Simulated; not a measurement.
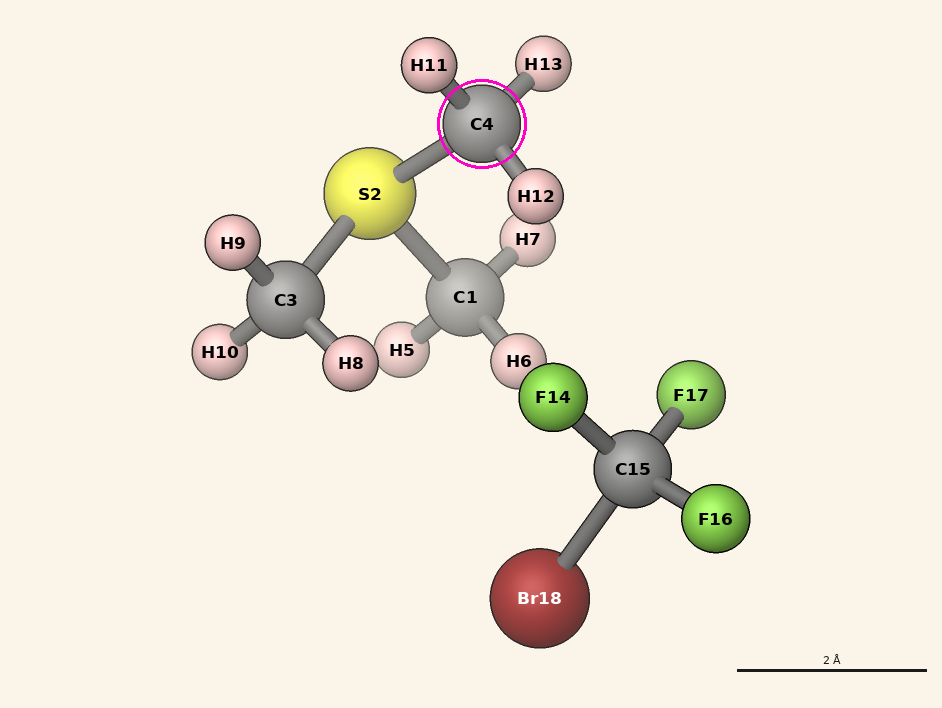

Orthographic view. Depth is shown by fading: the farther an atom, the more it takes the colour of the background. Charge +1, singlet. The computed structure is the end point of a PBE0-D4/def2-TZVP optimisation. No frequency run is at hand to confirm it as a minimum.

Which atoms are bonded to the circled atom?

The circled atom is C4; it is bonded to S2, H11, H12, H13.

Of C4 and H11, which is nearer the viewer?

H11; the bond to C4 points away from the viewer, so it looks shorter than its 1.09 Å.

What is the shortest path along bonds from the circled atom to H10?

C4–S2–C3–H10, 3 bonds; through space the two are 3.74 Å apart.

The PBE0-D4/def2-TZVP relaxation behind this (18 atoms in its input) took 10 s (wall time) on one NVIDIA H100 GPU, with 11 threads (processor not recorded). The program was a development build.
